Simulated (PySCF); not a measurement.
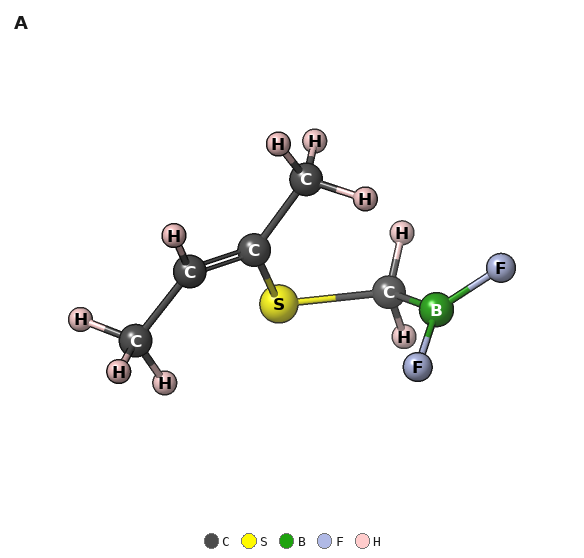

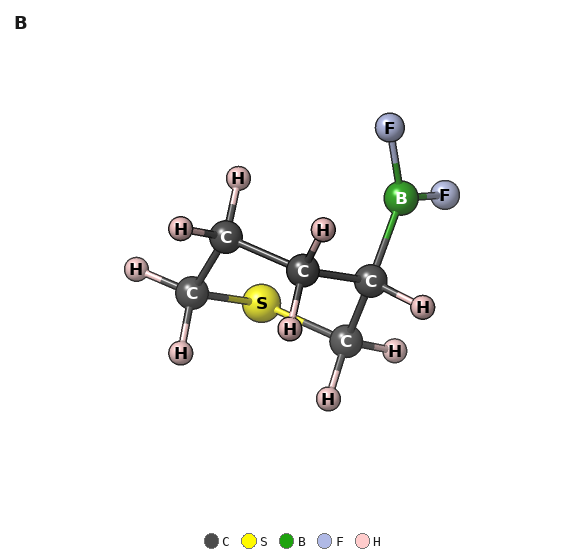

2 stationary structures of one formula. Geometries: GFN2-xTB. Electronic energies: PBE0/pcSseg-1 (PySCF 2.14.0), without zero-point energy. No frequency run is at hand to confirm each as a minimum. Each is one conformer, not always the lowest.

### How are they related?

They are constitutional isomers of C5H9BF2S: A `C/C=C(/C)SCB(F)F`, B `FB(F)[C@H]1CCCSC1`.

### Which is lowest in energy, and by how much?

B is lowest; A lies 20.8 kcal/mol above it.

The geometry is semi-empirical. Around B such bond lengths and angles can be off by a tenth of an ångström or more and by several degrees, and values that hang on the shape move with them.

Time and hardware: of two timed runs behind this (PBE0/pcSseg-1 NMR shielding; inputs of 18 atoms), the shorter needed 72 s of wall time and the longer 87 s, on one thread of Arm Neoverse N1. The hosts were shared, so the times are rough.
